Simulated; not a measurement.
# B3I2: what a guessed cell relaxes into

The task: take a trial cell of B3I2 to zero force and stress.

Method: DFT PBE, scalar-relativistic, plane waves, PAW.

**1. The system as given**

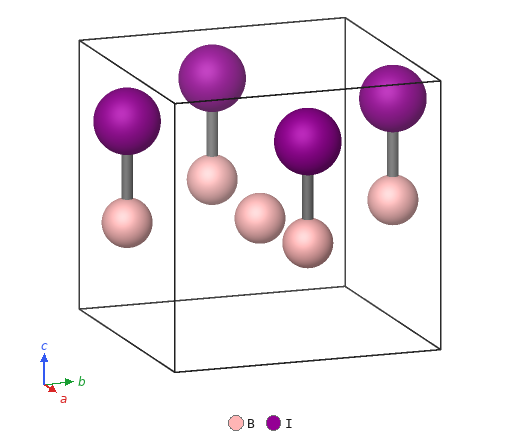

Start, viewed slightly off an axis; boron pink, iodine purple. Atoms on the faces are drawn again on the opposite ones.

As a file:

```
CELL_PARAMETERS angstrom
4.86343 0.00000 0.00000
0.00000 4.86343 0.00000
0.00000 0.00000 4.76442
ATOMIC_POSITIONS crystal
B 0.00000 0.50000 0.43984
B 0.50000 0.00000 0.43984
B 0.50000 0.50000 0.41347
I 0.00000 0.50000 0.81662
I 0.50000 0.00000 0.81662
```

A structure generator made this guess: random cell by space group and Wyckoff sites (P4mm, No. 99). Its size is a rough estimate.

**2. A first look at the guess**

input.yaml reads:

```yaml
crystal:
  lattice:
    - [4.86342513, 0.0, 0.0]
    - [0.0, 4.86342513, 0.0]
    - [0.0, 0.0, 4.76441517]
  atoms:
    - { symbol: B, position: [0.0, 0.5, 0.43984258] }
    - { symbol: B, position: [0.5, 0.0, 0.43984258] }
    - { symbol: B, position: [0.5, 0.5, 0.41346969] }
    - { symbol: I, position: [0.0, 0.5, 0.81661924] }
    - { symbol: I, position: [0.5, 0.0, 0.81661924] }
basis:
  ecutwfc: 420
kpoints:
  mp_grid: { grid: [4, 4, 4] }
hamiltonian:
  xc: pbe
scf:
  occupations: { method: gaussian, width: 0.1 }
  lower_state_search: "off"
output:
  forces: true
  stress: true
  eigenvalues: true
```

The run is started by

```bash
> dft run input.yaml --threads 1 --pin off --max-ram 2560MiB --backend cpu --events-out ev --progress --plain --runs-dir out
```

What it wrote, cut to the lines that bear on the results:

```text
[...]
SCF converged after 7 iterations
Free energy (F): -15480.940981 eV
[...]
E sigma→0 (E₀):  -15480.937043 eV
Entropy (-TS):   -0.007877 eV (-1.575 meV/atom)
Fermi energy:    6.726257 eV
[...]
--- Forces (eV/Å), atoms counted from 1 ---
  atom   1  B     -0.00000000    -0.00000000    -8.49696831
  atom   2  B     -0.00000000     0.00000000    -8.49696831
  atom   3  B     -0.00000000     0.00000000    -1.51403987
  atom   4  I      0.00000000    -0.00000000     9.25397340
  atom   5  I      0.00000000     0.00000000     9.25397340
[...]
--- Stress (GPa, compression-positive) ---
       -4.435528       0.000000       0.000000
        0.000000      -4.435528       0.000000
        0.000000       0.000000      52.151400
  P = ⅓ Tr σ = 14.4268 GPa (144.268 kbar)
--- Band table (eV; the first three rows and the last of 18) ---
  k-point 0: bands = ["-39.6897", "-39.6839", "-39.5777", "-39.5777", "-39.5616", "-39.5616", "-39.5044", "-39.4967", "-39.4914", "-39.4867", "-9.2168", "-7.7337", "-0.8279", "0.7782", "0.7782", "0.7858", "0.9846", "3.9997", "3.9997", "4.8585", "5.0141", "6.4120", "6.4120", "8.5210", [...]
[...]
```

Run time: 2.2 s. Hardware: 1 thread of INTEL XEON PLATINUM 8581C at 2.30GHz (Emerald Rapids), shared host; peak memory 0.37 GiB.

From the probe: pressure 14.4 GPa, largest force 9.25 eV/Å, gap on this mesh none (metal). A guess like this is first relaxed loosely on the coarse mesh.

**3. A loose first relaxation**

Changes to input.yaml since step 2:

```diff
@@ -24 +24,6 @@
   eigenvalues: true
+relax:
+  adjacent_minimum: "off"
+  f_tol: 0.04
+  max_steps: 70
+  cell: { stress_tol: 0.4 }
```

The run is started by

```bash
> dft run input.yaml --threads 1 --pin off --max-ram 2560MiB --backend cpu --events-out ev --progress --plain --runs-dir out
```

What it wrote:

```text
Warning: RAYON_NUM_THREADS=1 ignored (pool sized by the plan → 1); use --threads N
Engine: dft, x86_64-unknown-linux-gnu
Pseudopotentials: kind: paw
Pseudopotential: B, paw, valence charge 3, recommended cutoff 420 eV (normal), B.paw
Pseudopotential: I, paw, valence charge 17, recommended cutoff 420 eV (normal), I.paw
Functional definition: PBE
  parameter kappa = 0.804
  parameter beta = 0.06672455060314922
  exchange = pbe_x(kappa = kappa, mu = beta*pi^2/3)
  correlation = pbe_c(beta = beta)
Crystal: 5 atoms, lattice volume = 112.692 Å³
Basis set: ecut = 420 eV, 2187 PW (Γ), exchange–correlation on 72×72×64 points (8 copies of the dense FFT grid, shifted against one another)
Bands: 27, of which v1, the nominal top of the filled ones, is band 22 counted from 1 (21 counted from 0)
Symmetry: 8 space group operations
Space group: P4mm (ITA 99), of the structure as read, at distance tolerance 4.8e-5 Å
k-points: 18 of 64 (time reversal used)
Non-local potential: B, projectors of the file, l = 0: 2, l = 1: 2, l = 2: 1
Non-local potential: I, projectors of the file, l = 0: 2, l = 1: 2, l = 2: 2, l = 3: 2
PAW form: soft (Blöchl's): semilocal exchange-correlation on the pseudo side does not see the compensation charge
PAW one-centre angular grid: B, 110 points (default); XC on 64 Gauss nodes
PAW one-centre angular grid: I, 590 points (default); XC on 64 Gauss nodes
Initial density: superposition of atomic densities (neutral atoms: chi_scale 0, normalization atom), corrected by the library's trained network
Initial wavefunctions: pseudopotential atomic-orbital guess
Functional: x = pbe(κ = 0.804, μ = 0.2195149727645171), c = pbe(β = 0.06672455060314922)
SCF iter   1: F=—  HF=-15480.963649 eV  |F-HF|=—  |Δ(HF+E_count)|=         —  Δρ=9.27e-3  dr2=1.56e-1  ethr=1.77e-3  ⟨swp⟩=7.4  Hψ=2484  notcnv=0
preconditioner: auto → LDOS  [insulator: Δε(μ)=0.122 eV  Ē_g=8.275 eV  σ=0.100 eV  W_gap=0.53  n_scr=26 (ndim 8)  ℏωp=16.8 eV  f_vac=0.047  D(μ)=1.12/eV (n_scr^D=6)  ε∞_Penn≈5.1  β→1.0]
SCF iter   2: F=—  HF=-15480.955500 eV  |F-HF|=—  |Δ(HF+E_count)|=   8.15e-3  Δρ=5.68e-3  dr2=6.98e-2  ethr=3.63e-4  ⟨swp⟩=2.6  Hψ=985  notcnv=0  defer=13
SCF iter   3: F=—  HF=-15480.941017 eV  |F-HF|=—  |Δ(HF+E_count)|=   1.45e-2  Δρ=7.92e-4  dr2=1.08e-3  ethr=1.62e-4  ⟨swp⟩=2.0  Hψ=692  notcnv=0  defer=13
SCF iter   4: F=—  HF=-15480.940929 eV  |F-HF|=—  |Δ(HF+E_count)|=   8.84e-5  Δρ=3.23e-4  dr2=1.46e-4  ethr=2.52e-6  ⟨swp⟩=2.0  Hψ=863  notcnv=0  defer=13
SCF iter   5: F=—  HF=-15480.940942 eV  |F-HF|=—  |Δ(HF+E_count)|=   1.31e-5  Δρ=9.13e-5  dr2=9.09e-6  ethr=3.38e-7  ⟨swp⟩=2.0  Hψ=857  notcnv=0  defer=13
SCF iter   6: F=—  HF=-15480.940981 eV  |F-HF|=—  |Δ(HF+E_count)|=   3.89e-5  Δρ=2.03e-5  dr2=6.40e-7  ethr=2.11e-8  ⟨swp⟩=2.0  Hψ=651  notcnv=0  defer=12
SCF iter   7: F=-15480.940981 eV  HF=-15480.940981 eV  |F-HF|=3.24e-8  |Δ(HF+E_count)|=   4.73e-7  Δρ=5.42e-6  dr2=3.65e-8  ethr=2.33e-10  ⟨swp⟩=9.9  Hψ=2266  notcnv=0
SCF 1 converged in 7 iterations: F = -15480.940981 eV  dr2 = 3.65e-8
relax step   1: F+E_penalty+E_count = -15480.94098144 eV  Δ(F+E_penalty+E_count) = +0.000e0 eV  max|allowed force component| = 9.254e0 eV/Å  Δτ_max = 0.0000 Å  P = +14.427 GPa  Ω = 112.692 Å³  (7 SCF iters, dr2 threshold 1.00e-7 eV, accepted)
Crystal: 5 atoms, lattice volume = 112.828 Å³
Basis set: ecut = 420 eV, 2177 PW (Γ), exchange–correlation on 72×72×64 points (8 copies of the dense FFT grid, shifted against one another)
Initial density: handed on by an earlier stage of this run
Initial wavefunctions: those handed on with the density
iter 1 solved again at ethr=1.58e-3 eV; its pass at ethr=3.10e-3 eV (dr2=6.78e-1 eV) is discarded
SCF iter   1: F=—  HF=-15483.497130 eV  |F-HF|=—  |Δ(HF+E_count)|=         —  Δρ=1.88e-2  dr2=6.89e-1  ethr=1.58e-3  ⟨swp⟩=1.1  Hψ=3132  notcnv=0
preconditioner: auto → Resta (q_TF=auto, 2.323 Å⁻¹)  ε∞=5.3  [insulator: Δε(μ)=0.125 eV  Ē_g=8.096 eV  σ=0.100 eV  W_gap=0.62  n_scr=26 (ndim 8)  ℏωp=16.8 eV  f_vac=0.039  D(μ)=0.41/eV (n_scr^D=0)  ε∞_Penn≈5.3]
SCF iter   2: F=—  HF=-15483.339653 eV  |F-HF|=—  |Δ(HF+E_count)|=   1.57e-1  Δρ=7.33e-3  dr2=6.56e-2  ethr=1.58e-3  ⟨swp⟩=2.7  Hψ=766  notcnv=0
SCF iter   3: F=—  HF=-15483.327462 eV  |F-HF|=—  |Δ(HF+E_count)|=   1.22e-2  Δρ=2.52e-3  dr2=6.98e-3  ethr=1.53e-4  ⟨swp⟩=1.8  Hψ=697  notcnv=0
SCF iter   4: F=—  HF=-15483.326899 eV  |F-HF|=—  |Δ(HF+E_count)|=   5.63e-4  Δρ=6.84e-4  dr2=8.31e-4  ethr=1.62e-5  ⟨swp⟩=2.1  Hψ=689  notcnv=0
SCF iter   5: F=—  HF=-15483.326913 eV  |F-HF|=—  |Δ(HF+E_count)|=   1.43e-5  Δρ=2.11e-4  dr2=8.77e-5  ethr=1.93e-6  ⟨swp⟩=2.2  Hψ=646  notcnv=0
SCF iter   6: F=—  HF=-15483.327000 eV  |F-HF|=—  |Δ(HF+E_count)|=   8.62e-5  Δρ=7.47e-5  dr2=1.02e-5  ethr=2.04e-7  ⟨swp⟩=2.1  Hψ=706  notcnv=0
SCF iter   7: F=—  HF=-15483.327011 eV  |F-HF|=—  |Δ(HF+E_count)|=   1.19e-5  Δρ=2.00e-5  dr2=7.62e-7  ethr=2.38e-8  ⟨swp⟩=2.8  Hψ=863  notcnv=0
SCF iter   8: F=-15483.327013 eV  HF=-15483.327013 eV  |F-HF|=9.45e-8  |Δ(HF+E_count)|=   1.45e-6  Δρ=5.87e-6  dr2=5.22e-8  ethr=1.16e-9  ⟨swp⟩=9.6  Hψ=2147  notcnv=0
SCF 2 converged in 8 iterations: F = -15483.327013 eV  dr2 = 5.22e-8
relax step   2: F+E_penalty+E_count = -15483.32701305 eV  Δ(F+E_penalty+E_count) = -2.386e0 eV  max|allowed force component| = 2.238e0 eV/Å  Δτ_max = 0.1950 Å  P = +3.291 GPa  Ω = 112.828 Å³  energy of the carried Pulay correction = -5.310e-5 eV  (8 SCF iters, dr2 threshold 5.00e-7 eV, accepted)
Crystal: 5 atoms, lattice volume = 110.771 Å³
Basis set: ecut = 420 eV, 2161 PW (Γ), exchange–correlation on 72×72×64 points (8 copies of the dense FFT grid, shifted against one another)
iter 1 solved again at ethr=1.20e-4 eV; its pass at ethr=3.10e-3 eV (dr2=5.14e-2 eV) is discarded
SCF iter   1: F=—  HF=-15483.811745 eV  |F-HF|=—  |Δ(HF+E_count)|=         —  Δρ=6.79e-3  dr2=5.17e-2  ethr=1.20e-4  ⟨swp⟩=1.4  Hψ=3284  notcnv=0
preconditioner: auto → LDOS  [insulator: Δε(μ)=0.108 eV  Ē_g=7.957 eV  σ=0.100 eV  W_gap=0.55  n_scr=26 (ndim 8)  ℏωp=16.9 eV  f_vac=0.036  D(μ)=1.91/eV (n_scr^D=6)  ε∞_Penn≈5.5  β→1.0]
SCF iter   2: F=—  HF=-15483.804051 eV  |F-HF|=—  |Δ(HF+E_count)|=   7.69e-3  Δρ=3.19e-3  dr2=1.73e-2  ethr=1.20e-4  ⟨swp⟩=2.2  Hψ=976  notcnv=0
SCF iter   3: F=—  HF=-15483.799721 eV  |F-HF|=—  |Δ(HF+E_count)|=   4.33e-3  Δρ=1.20e-3  dr2=2.23e-3  ethr=4.02e-5  ⟨swp⟩=2.0  Hψ=888  notcnv=0
SCF iter   4: F=—  HF=-15483.799134 eV  |F-HF|=—  |Δ(HF+E_count)|=   5.87e-4  Δρ=2.28e-4  dr2=1.02e-4  ethr=5.18e-6  ⟨swp⟩=2.0  Hψ=874  notcnv=0
SCF iter   5: F=—  HF=-15483.799176 eV  |F-HF|=—  |Δ(HF+E_count)|=   4.21e-5  Δρ=8.55e-5  dr2=1.87e-5  ethr=2.37e-7  ⟨swp⟩=2.1  Hψ=619  notcnv=0
SCF iter   6: F=—  HF=-15483.799187 eV  |F-HF|=—  |Δ(HF+E_count)|=   1.15e-5  Δρ=4.58e-5  dr2=4.00e-6  ethr=4.35e-8  ⟨swp⟩=2.0  Hψ=655  notcnv=0
SCF iter   7: F=-15483.799189 eV  HF=-15483.799189 eV  |F-HF|=1.67e-7  |Δ(HF+E_count)|=   1.29e-6  Δρ=1.13e-5  dr2=2.14e-7  ethr=1.16e-9  ⟨swp⟩=4.8  Hψ=2239  notcnv=0
SCF 3 converged in 7 iterations: F = -15483.799189 eV  dr2 = 2.14e-7
relax step   3: F+E_penalty+E_count = -15483.79918869 eV  Δ(F+E_penalty+E_count) = -4.722e-1 eV  max|allowed force component| = 1.093e0 eV/Å  Δτ_max = 0.0933 Å  P = +0.260 GPa  Ω = 110.771 Å³  energy of the carried Pulay correction = +7.587e-4 eV  (7 SCF iters, dr2 threshold 5.00e-7 eV, accepted)
[... from here on, the SCF cycles and remarks between the steps are left out ...]
relax step   4: F+E_penalty+E_count = -15484.11350450 eV  Δ(F+E_penalty+E_count) = -3.143e-1 eV  max|allowed force component| = 5.052e-1 eV/Å  Δτ_max = 0.0210 Å  P = +0.696 GPa  Ω = 101.440 Å³  energy of the carried Pulay correction = +4.637e-3 eV  (7 SCF iters, dr2 threshold 5.00e-7 eV, accepted)
relax step   5: F+E_penalty+E_count = -15484.18023060 eV  Δ(F+E_penalty+E_count) = -6.673e-2 eV  max|allowed force component| = 3.216e-1 eV/Å  Δτ_max = 0.0412 Å  P = +1.881 GPa  Ω = 96.903 Å³  energy of the carried Pulay correction = +6.648e-3 eV  (7 SCF iters, dr2 threshold 5.00e-7 eV, accepted)
relax step   6: F+E_penalty+E_count = -15484.07470187 eV  Δ(F+E_penalty+E_count) = +1.055e-1 eV  max|allowed force component| = 4.933e-1 eV/Å  Δτ_max = 0.0727 Å  P = -3.286 GPa  Ω = 103.489 Å³  energy of the carried Pulay correction = +3.756e-3 eV  (8 SCF iters, dr2 threshold 5.00e-7 eV, rejected (line search))
relax step   7: F+E_penalty+E_count = -15484.20578152 eV  Δ(F+E_penalty+E_count) = -2.555e-2 eV  max|allowed force component| = 1.156e-2 eV/Å  Δτ_max = 0.0331 Å  P = -0.790 GPa  Ω = 99.017 Å³  energy of the carried Pulay correction = +5.700e-3 eV  (10 SCF iters, accepted)
relax step   8: F+E_penalty+E_count = -15484.21095576 eV  Δ(F+E_penalty+E_count) = -5.174e-3 eV  max|allowed force component| = 6.112e-2 eV/Å  Δτ_max = 0.0105 Å  P = -0.305 GPa  Ω = 97.504 Å³  energy of the carried Pulay correction = +6.376e-3 eV  (6 SCF iters, dr2 threshold 5.00e-7 eV, accepted)
relax step   9: F+E_penalty+E_count = -15484.21216382 eV  Δ(F+E_penalty+E_count) = -1.208e-3 eV  max|allowed force component| = 3.044e-2 eV/Å  Δτ_max = 0.0033 Å  P = +0.154 GPa  Ω = 96.696 Å³  energy of the carried Pulay correction = +6.742e-3 eV  (5 SCF iters, dr2 threshold 5.00e-7 eV, accepted)
relax step  10: F+E_penalty+E_count = -15484.21362337 eV  Δ(F+E_penalty+E_count) = -1.460e-3 eV  max|allowed force component| = 2.752e-2 eV/Å  Δτ_max = 0.0000 Å  P = +0.168 GPa  Ω = 96.696 Å³  stress off target by 4.87e-1 GPa  SCF on the basis re-selected at this cell (its energy is not comparable with the rows above)  (5 SCF iters)
relax step  11: F+E_penalty+E_count = -15484.21396906 eV  Δ(F+E_penalty+E_count) = -3.457e-4 eV  max|allowed force component| = 7.899e-3 eV/Å  Δτ_max = 0.0032 Å  P = +0.009 GPa  Ω = 97.056 Å³  energy of the carried Pulay correction = -1.517e-4 eV  (5 SCF iters, dr2 threshold 5.00e-7 eV, accepted)
Basis set: ecut = 420 eV, 1875 PW (Γ), exchange–correlation on 60×60×80 points (8 copies of the dense FFT grid, shifted against one another)
iter 1 solved again at ethr=1.61e-7 eV; its pass at ethr=3.10e-3 eV (dr2=6.93e-5 eV) is discarded
SCF iter   1: F=—  HF=-15484.214088 eV  |F-HF|=—  |Δ(HF+E_count)|=         —  Δρ=5.02e-5  dr2=1.28e-7  ethr=1.61e-7  ⟨swp⟩=3.3  Hψ=3671  notcnv=0
preconditioner: auto → Resta (q_TF=auto, 2.382 Å⁻¹)  ε∞=5.6  [insulator: Δε(μ)=0.218 eV  Ē_g=8.411 eV  σ=0.100 eV  W_gap=0.59  n_scr=20 (ndim 8)  ℏωp=18.1 eV  f_vac=0.009  D(μ)=1.97/eV (n_scr^D=14)  ε∞_Penn≈5.6]
SCF iter   2: F=—  HF=-15484.214112 eV  |F-HF|=—  |Δ(HF+E_count)|=   2.41e-5  Δρ=2.55e-5  dr2=4.34e-8  ethr=2.97e-10  ⟨swp⟩=2.4  Hψ=713  notcnv=0
SCF iter   3: F=—  HF=-15484.214121 eV  |F-HF|=—  |Δ(HF+E_count)|=   9.10e-6  Δρ=1.93e-6  dr2=5.65e-9  ethr=1.01e-10  ⟨swp⟩=2.0  Hψ=652  notcnv=0
SCF iter   4: F=-15484.214121 eV  HF=-15484.214121 eV  |F-HF|=1.86e-8  |Δ(HF+E_count)|=   6.08e-9  Δρ=1.27e-6  dr2=7.84e-10  ethr=7.44e-12  ⟨swp⟩=6.5  Hψ=1985  notcnv=0
SCF 12 converged in 4 iterations: F = -15484.214121 eV  dr2 = 7.84e-10
relax step  12: F+E_penalty+E_count = -15484.21412150 eV  Δ(F+E_penalty+E_count) = -1.524e-4 eV  max|allowed force component| = 7.861e-3 eV/Å  Δτ_max = 0.0000 Å  P = +0.010 GPa  Ω = 97.056 Å³  stress off target by 1.75e-2 GPa  SCF on the basis re-selected at this cell (its energy is not comparable with the rows above)  (4 SCF iters)
basis re-selected at this cell: Δ(F+E_penalty+E_count) = -1.524e-4 eV, ΔP = +0.001 GPa vs the last step (what re-selecting the basis moved, of the pressure what is left beyond the Pulay correction that the steps carried, after the strain that the cell walked since its last selection, with what the two solves' SCF thresholds leave and, on support functions, any second-order correction that the steps lacked; it is no measure of the basis error at this ecutwfc). The dense FFT grid was sized anew with the basis: this SCF ran on 30×30×40 points, the steps before it on 30×30×36, so part of this shift can come from that change (see relax.cell in the input reference). This SCF's stress stands 1.75e-2 GPa from its target on what of the cell is left free (relax.cell.stress_tol is 4.00e-1 GPa) and its largest allowed force component is 7.86e-3 eV/Å (relax.f_tol is 4.00e-2 eV/Å): within both
SCF converged after 4 iterations
Free energy (F): -15484.214121 eV
Harris-Foulkes:  -15484.214121 eV  (|F-HF|=1.86e-8)
Internal energy: -15484.204278 eV  (E = F + TS)
E sigma→0 (E₀):  -15484.209200 eV
Entropy (-TS):   -0.009844 eV (-1.969 meV/atom)
Fermi energy:    8.749178 eV
--- Per-component energies (eV) ---
  E_band       = -698.180608
  E_kinetic    = 497.696110
  E_local      = -4285.080789  (includes V_loc(G=0)·N_el)
  E_nonlocal   = -145.492121
  E_hartree    = 2214.296613
  E_xc         = -345.169547
  E_vxc        = -362.051561  (∫ρ·V_xc dr)
  E_paw        = -9862.634220  (= ΣΔE_a)
  E_vpaw       = -831.845653  (= ΣTr[D̂ρ^β])
  E_aug_tail   = -0.000043  (compensation charges beyond the density's cutoff)
  E_ewald      = -3557.820279
  E_smearing   = -0.009844  (= −TS)
  E_closure    = 0.000000  (closes the sum)
  Σ components = -15484.214121   (vs F -15484.214121, Δ=0.00e0)
--- Forces (eV/Å), atoms counted from 1 ---
  atom   1  B     -0.00000000    -0.00000000     0.00488397
  atom   2  B     -0.00000000    -0.00000000     0.00488397
  atom   3  B     -0.00000000    -0.00000000    -0.00786194
  atom   4  I     -0.00000000    -0.00000000    -0.00095531
  atom   5  I     -0.00000000    -0.00000000    -0.00095531
  max |Σ_I F_I| component: 4.64e-6 eV/Å
--- Stress (GPa, compression-positive) ---
        0.017542      -0.000000       0.000000
       -0.000000       0.017542      -0.000000
        0.000000      -0.000000      -0.004960
  P = ⅓ Tr σ = 0.0100 GPa (0.100 kbar)
--- Band table (eV; the first three rows and the last of 18) ---
  k-point 0: bands = ["-37.8173", "-37.8075", "-37.7992", "-37.7992", "-37.7836", "-37.7702", "-37.7688", "-37.7688", "-37.7374", "-37.7115", "-7.6464", "-3.6149", "-0.4885", "1.9751", "2.4771", "2.4771", "4.1397", "5.8451", "5.8451", "6.7629", "8.1381", "8.8215", "8.8215", "10.6933", "11.8124", "11.8538", "11.8538"]
  k-point 1: bands = ["-37.8173", "-37.8075", "-37.7992", "-37.7992", "-37.7836", "-37.7702", "-37.7688", "-37.7688", "-37.7374", "-37.7115", "-7.6105", "-3.5957", "-1.1428", "2.5714", "2.5714", "3.2562", "3.6235", "5.6016", "5.6016", "7.8905", "8.2041", "8.8622", "8.8622", "9.5446", "11.5986", "11.6084", "11.6084"]
  k-point 2: bands = ["-37.8173", "-37.8075", "-37.7992", "-37.7992", "-37.7836", "-37.7702", "-37.7688", "-37.7688", "-37.7374", "-37.7115", "-7.5734", "-3.5762", "-1.5771", "2.6781", "2.6781", "3.2655", "4.7650", "5.3541", "5.3541", "7.5131", "8.9264", "8.9264", "9.1367", "9.2738", "10.4713", "11.3700", "11.3700"]
  k-point 17: bands = ["-37.8126", "-37.8126", "-37.8062", "-37.7885", "-37.7797", "-37.7621", "-37.7584", "-37.7584", "-37.7420", "-37.7420", "-5.5996", "-5.5996", "0.4209", "0.9965", "0.9965", "1.1627", "1.7185", "6.4681", "7.0248", "7.0248", "9.9085", "10.2538", "10.4553", "10.6028", "10.6028", "12.2359", "13.2787"]
--- Relaxed structure (10 steps of the walk, 9 accepted, 2 SCFs on fresh bases) ---
  F+E_penalty+E_count = -15484.21412150 eV   max|allowed force component| = 7.861e-3 eV/Å   (the final SCF, on the basis selected at the relaxed cell)
  cell:  # Å, volume = 97.0557 Å³
    - [4.242787089319194, 1.527103924839042e-32, 7.271135854928798e-17]
    - [5.962977230323879e-33, 4.242787089319195, 4.3146745812912624e-33]
    - [7.12310954612222e-17, 4.226836124588904e-33, 5.391612287100277]
  atoms:
    - { symbol: B, position: [-3.7896238322608465e-18, 0.5, 0.41993215821978086] }
    - { symbol: B, position: [0.49999999999999994, -1.584011179698975e-33, 0.41993215821978086] }
    - { symbol: B, position: [0.49999999999999994, 0.5, 0.3920545015932015] }
    - { symbol: I, position: [5.827639632593824e-18, 0.5, 0.8472372559836182] }
    - { symbol: I, position: [0.49999999999999994, -4.752033539096926e-34, 0.8472372559836182] }
```

Wall time 32 s (1 thread of INTEL XEON PLATINUM 8581C at 2.30GHz (Emerald Rapids), shared host); peak memory 0.4 GiB.

The steps of the relaxation:

| step | E - E(step 1) (eV/cell) | largest force component (eV/Å) | pressure (GPa) | volume (Å³) |
| --- | --- | --- | --- | --- |
| 1 | 0.0000 | 9.2540 | 14.43 | 112.69 |
| 2 | -2.3860 | 2.2382 | 3.29 | 112.83 |
| 3 | -2.8582 | 1.0926 | 0.26 | 110.77 |
| 4 | -3.1725 | 0.5052 | 0.70 | 101.44 |
| 5 | -3.2393 | 0.3216 | 1.88 | 96.90 |
| 6 | -3.1337 | 0.4933 | -3.29 | 103.49 |
| 7 | -3.2648 | 0.0116 | -0.79 | 99.02 |
| 8 | -3.2700 | 0.0611 | -0.30 | 97.50 |
| 9 | -3.2712 | 0.0304 | 0.15 | 96.70 |
| 10 | -3.2726 | 0.0275 | 0.17 | 96.70 |
| 11 | -3.2730 | 0.0079 | 0.01 | 97.06 |
| 12 | -3.2731 | 0.0079 | 0.01 | 97.06 |

Step 1 is the start. Steps 10, 12 each repeat the geometry before them on a plane-wave basis chosen anew, so the energy can jump there without any move. Step 6 was tried and not accepted.

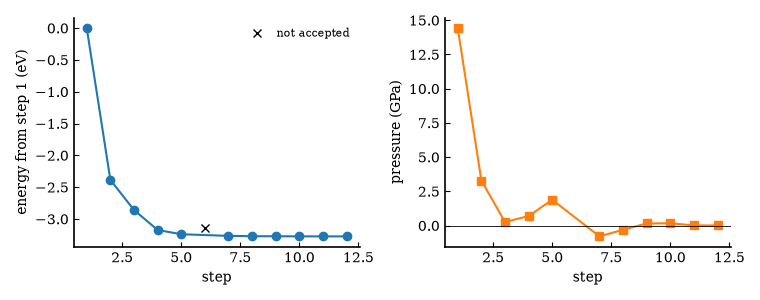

Energy and pressure along the relaxation.

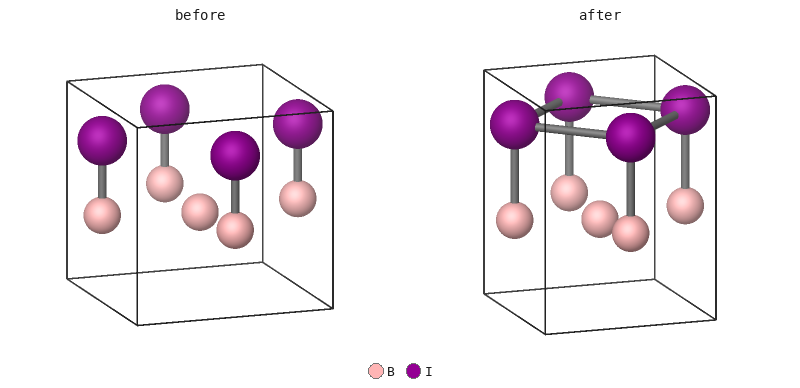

The structure before (left) and after (right) the relaxation, drawn at the same scale.

|  | before | after | change |
| --- | --- | --- | --- |
| a (Å) | 4.863 | 4.243 | -12.8 % |
| b (Å) | 4.863 | 4.243 | -12.8 % |
| c (Å) | 4.764 | 5.392 | +13.2 % |
| volume (Å³/atom) | 22.54 | 19.41 | -13.9 % |
| shortest distance (Å) | 1.795 | 2.127 | +18.5 % |
| space group (0.01 Å) | P4mm | P4mm | same |

The run keeps the 8 symmetry operations of the start, so it could not have lowered the symmetry.

(Continued in part 2 of 2.)
